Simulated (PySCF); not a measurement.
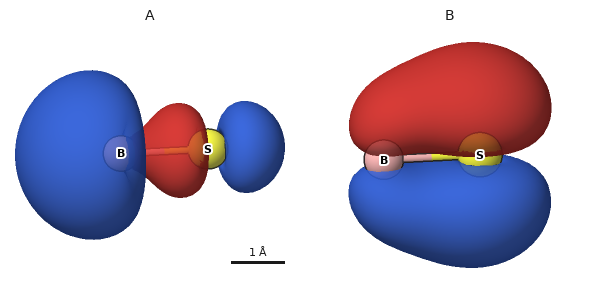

*BS (charge −1). Two frontier orbitals, each drawn at the value that holds 80 % of its norm (red and blue are the two phases), in no order; of a degenerate pair one member is drawn.*

These are results of PySCF, PBE0/aug-cc-pVDZ-DK/X2C, spin-free X2C-1e, Gaussian nucleus, at a bond length of 1.702 Å, not measurements.

Label each orbital by symmetry, say whether it is occupied, and order them by energy.

Answer. Orbital B: π, occupied, −2.24 eV; mainly on S (85 %).
Orbital A: σ, occupied, −0.51 eV; mainly on B (90 %).
